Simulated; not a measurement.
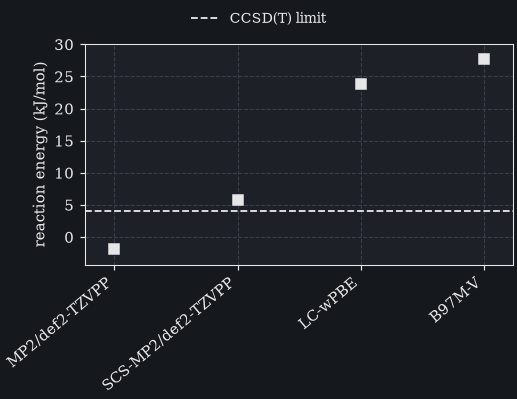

Electronic reaction energy of C₂H₃Cl₂F (CC(F)(Cl)Cl) + HCl (Cl) → C₂H₃Cl₃ (CC(Cl)(Cl)Cl) + HF (F) (SMILES in brackets) at several levels (functionals in def2-TZVPP unless a basis is named), isolated molecules at PBE0-D4 triple-zeta geometries, minima by their frequencies, no zero-point or thermal terms. The line is frozen-core CCSD(T) at the basis limit (MP2 extrapolated from triple and quadruple zeta, plus CCSD(T) less MP2 in a smaller set). No dispersion term is added to LC-wPBE. The distance of MP2/def2-TZVPP and SCS-MP2/def2-TZVPP to the limit includes basis error. The limit lies 8.4 kJ/mol from CCSD(T)/def2-TZVPP, so the line itself is uncertain by a part of that.

What range do the values span, the line included?

Answer. From −1.9 kJ/mol (MP2/def2-TZVPP) to 27.7 kJ/mol (B97M-V).

Which level comes closest to the line (CCSD(T) limit), and which misses most?

Answer. Closest SCS-MP2/def2-TZVPP (5.8 kJ/mol), against 4.0 kJ/mol; farthest B97M-V (27.7 kJ/mol).
